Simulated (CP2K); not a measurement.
# BHOF2 (difluorohydroxyborane) at PM6

Aim: the vertical ionisation energy of BHOF2 (difluorohydroxyborane) at PM6, from 2 runs. 

The calculation is run with CP2K 2026.2.

1 further run of the same task is left out (it didn't finish).

**1. The structure to begin with**

BHOF2: 5 atoms, total charge 0, spin state singlet. As SMILES, `OB(F)F`. Geometry: relaxed at GFN2-xTB.

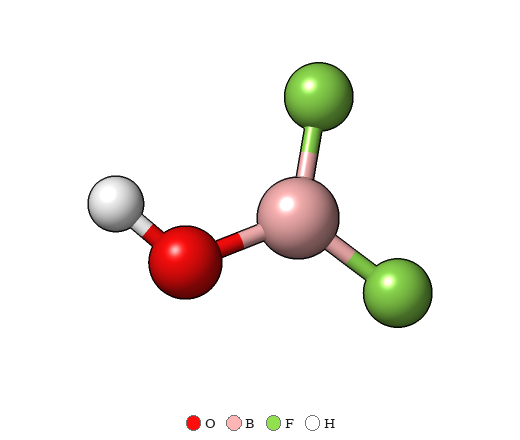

Viewed from a chosen angle; oxygen red, boron pink, fluorine green, hydrogen white.

**2. The energy at PM6**

Contents of gas.inp:

```
&global
    project gas
    run_type ENERGY
    print_level MEDIUM
&end global
&force_eval
    method QUICKSTEP
    &dft
        &qs
            method PM6
            eps_default 1.0E-10
            &se
                &coulomb
                    cutoff [angstrom] 50
                    rc_range [angstrom] 0
                &end coulomb
                &exchange
                    cutoff [angstrom] 50
                    rc_range [angstrom] 0
                &end exchange
            &end se
        &end qs
        &poisson
            periodic NONE
            poisson_solver ANALYTIC
        &end poisson
        &scf
            scf_guess ATOMIC
            eps_scf 1.0E-06
            max_scf 100
            added_mos 8
            &diagonalization
                algorithm STANDARD
            &end diagonalization
            &mixing
                method DIRECT_P_MIXING
                alpha 0.4
            &end mixing
        &end scf
        &print
            &moments
                periodic F
                reference COM
                max_moment 1
            &end moments
            &mo ON
                energies T
                occupation_numbers T
                ndigits 6
                &each
                    qs_scf 0
                &end each
                add_last NUMERIC
            &end mo
            &hirshfeld OFF
            &end hirshfeld
        &end print
    &end dft
    &subsys
        &cell
            abc 11.2 12.5 11.9
            periodic NONE
        &end cell
        &coord
            O      5.486290     7.062720     5.977200
            B      5.559310     5.746010     5.955370
            F      6.178900     5.087520     6.908850
            F      5.026300     5.005730     4.991150
            H      5.021100     7.494270     5.259830
        &end coord
    &end subsys
&end force_eval
```

On the command line:

```bash
$ OMP_NUM_THREADS=1 cp2k.psmp -i gas.inp > gas.out 2>&1
```

Output (excerpt; [...] marks lines left out):

```text
CP2K| version string:                                       CP2K version 2026.2
[...]
 GLOBAL| Method name                                                        CP2K
[...]
 GLOBAL| Run type                                                         ENERGY
[...]
 *** WARNING in qs_environment.F:2210 :: More added MOs requested than     ***
 *** available. The full set of unoccupied MOs will be used. Use           ***
 *** 'ADDED_MOS -1' to always use all available MOs and to get rid of this ***
[...]
                             - Atoms:                                          5
[...]
                             - Spherical basis functions:                     17
[...]
 Number of electrons:                                                         24
[...]
     1 P_Mix/Diag. 0.40E+00    0.0     0.55902391       -44.1399535503 -4.41E+01
[...]
    16 DIIS/Diag.  0.48E-06    0.0     0.00000100       -48.0591621663 -2.62E-11
  *** SCF run converged in    16 steps ***
  Core-core repulsion energy [eV]:                           1352.76698396363258
  Core Hamiltonian energy [eV]:                             -2213.44611344778195
  Two-electron integral energy [eV]:                         -894.15436009589973
  Electronic energy [eV]:                                   -2660.52329349573165
  Total energy [eV]:                                        -1307.75630953209907
  Atomic reference energy [eV]:                              1296.59091106725759
  Heat of formation [kcal/mol]:                              -257.48022576080155
[...]
 SE_DIPOLE| Moment [Debye]          0.87553502      -1.68090259       1.25146134
 SE_DIPOLE| Derivative [a.u.]       0.00000000       0.00000000       0.00000000
 ENERGY| Total FORCE_EVAL ( QS ) energy [hartree]            -48.059162166315517
[...]
```

Wall time 1.6 s (1 thread of Intel Xeon Platinum 8259CL at 2.50GHz (Skylake/Cascade Lake), shared host); peak memory 0.19 GiB.

**3. The doublet cation, same level**

Contents of run.inp:

```
&FORCE_EVAL
  METHOD QS
  &DFT
    CHARGE 1
    MULTIPLICITY 2
    SPIN_POLARIZED T
    &QS
      METHOD PM6
      EPS_DEFAULT 1.0E-10
      &SE
        &COULOMB
          CUTOFF [angstrom] 50
          RC_RANGE [angstrom] 0
        &END COULOMB
        &EXCHANGE
          CUTOFF [angstrom] 50
          RC_RANGE [angstrom] 0
        &END EXCHANGE
      &END SE
    &END QS
    &POISSON
      PERIODIC NONE
      POISSON_SOLVER ANALYTIC
    &END POISSON
    &SCF
      SCF_GUESS ATOMIC
      EPS_SCF 1.0E-06
      MAX_SCF 100
      ADDED_MOS 4
      &DIAGONALIZATION
        ALGORITHM STANDARD
      &END DIAGONALIZATION
      &MIXING
        METHOD DIRECT_P_MIXING
        ALPHA 0.4
      &END MIXING
    &END SCF
    &PRINT
      &MOMENTS
        PERIODIC F
        REFERENCE COM
        MAX_MOMENT 1
      &END MOMENTS
      &MO ON
        ENERGIES T
        OCCUPATION_NUMBERS T
        NDIGITS 6
        &EACH
          QS_SCF 0
        &END EACH
        ADD_LAST NUMERIC
      &END MO
      &HIRSHFELD OFF
      &END HIRSHFELD
    &END PRINT
  &END DFT
  &SUBSYS
    &CELL
      ABC 11.2 12.5 11.9
      PERIODIC NONE
    &END CELL
    &COORD
      O      5.486290     7.062720     5.977200
      B      5.559310     5.746010     5.955370
      F      6.178900     5.087520     6.908850
      F      5.026300     5.005730     4.991150
      H      5.021100     7.494270     5.259830
    &END COORD
  &END SUBSYS
&END FORCE_EVAL
&GLOBAL
  PROJECT_NAME run
  RUN_TYPE ENERGY
  PRINT_LEVEL MEDIUM
&END GLOBAL
```

On the command line:

```bash
$ OMP_NUM_THREADS=1 cp2k.psmp -i run.inp -o run.out
```

Output (excerpt; [...] marks lines left out):

```text
CP2K| version string:                                       CP2K version 2026.2
[...]
 GLOBAL| Method name                                                        CP2K
[...]
 GLOBAL| Run type                                                         ENERGY
[...]
                             - Atoms:                                          5
[...]
                             - Spherical basis functions:                     17
[...]
 Number of electrons:                                                         12
[...]
     1 P_Mix/Diag. 0.40E+00    0.0     0.48083271       -43.4418615599 -4.34E+01
[...]
    26 DIIS/Diag.  0.24E-06    0.0     0.00000048       -47.5687232394 -3.69E-12
  *** SCF run converged in    26 steps ***
  Core-core repulsion energy [eV]:                           1352.76698396363258
  Core Hamiltonian energy [eV]:                             -2141.22221486027456
  Two-electron integral energy [eV]:                        -1011.91111347567175
  Electronic energy [eV]:                                   -2647.17777159811021
  Total energy [eV]:                                        -1294.41078763447763
  Atomic reference energy [eV]:                              1296.59091106725759
  Heat of formation [kcal/mol]:                                50.27484468433233
[...]
 SE_DIPOLE| Moment [Debye]          1.09413473      -6.01394058       1.13687456
 SE_DIPOLE| Derivative [a.u.]       0.00000000       0.00000000       0.00000000
 ENERGY| Total FORCE_EVAL ( QS ) energy [hartree]            -47.568723239432124
[...]
```

Run time: 1.6 s. Hardware: 1 thread of Intel Xeon Platinum 8259CL at 2.50GHz (Skylake/Cascade Lake), shared host; peak memory 0.19 GiB.

**4. Results**

Level: PM6.

| quantity | value |
| --- | --- |
| singlet BHOF2: total energy | -48.05916 Eh |
| singlet BHOF2: dipole moment | 2.27 D |
| singlet BHOF2: HOMO energy | -13.86 eV |
| singlet BHOF2: LUMO energy | 1.01 eV |
| singlet BHOF2: HOMO–LUMO gap | 14.87 eV |
| singlet BHOF2: heat of formation | -257.5 kcal/mol |
| doublet cation: total energy | -47.56872 Eh |
| doublet cation: HOMO energy (highest over α and β) | -20.82 eV |
| doublet cation: LUMO energy (lowest over α and β) | -12.92 eV |
| doublet cation: heat of formation | 50.3 kcal/mol |
| vertical ionisation energy (to the doublet cation) | 13.346 eV |

In words: Removing an electron at fixed nuclei costs 13.35 eV (308 kcal/mol).
